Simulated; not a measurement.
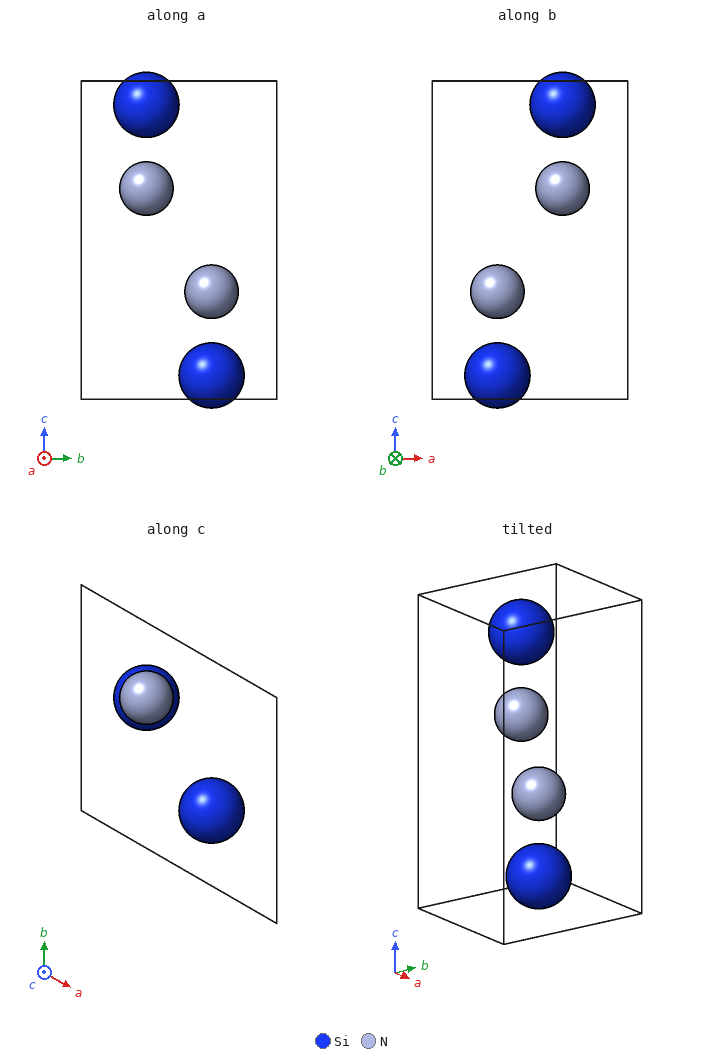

Structure drawing (spheres-only), viewed along the a axis, along the b axis, along the c axis and slightly off an axis. Lines trace the edges of the conventional unit cell.

Lattice parameters: a = 3.930 Å, b = 3.930 Å, c = 5.540 Å, α = 90.00°, β = 90.00°, γ = 120.00°.

Give the structure in the form of a table of Wyckoff sites, with free fractional coordinates to two decimals.

Space group P-3m1 (No. 164).
```json
{"atom": "Si", "site": "2d", "x": "0.3333", "y": "0.6667", "z": "0.08"}
{"atom": "N", "site": "2d", "x": "0.3333", "y": "0.6667", "z": "0.34"}
```

The geometry is that of a generated cell, made by putting these elements into a known structure type (the compound may or may not exist in this form), without relaxation. It was run through an electronic-structure code as a DFT input.

At this level of theory the cell isn't at rest (compressed, at 24 GPa and forces up to 10.8 eV/Å), so its distances can differ from those at equilibrium, the more so the softer the solid.

Run time: the run behind this (4 atoms in its input) took 79 s of wall time on one thread (processor not recorded). The program was a development build.
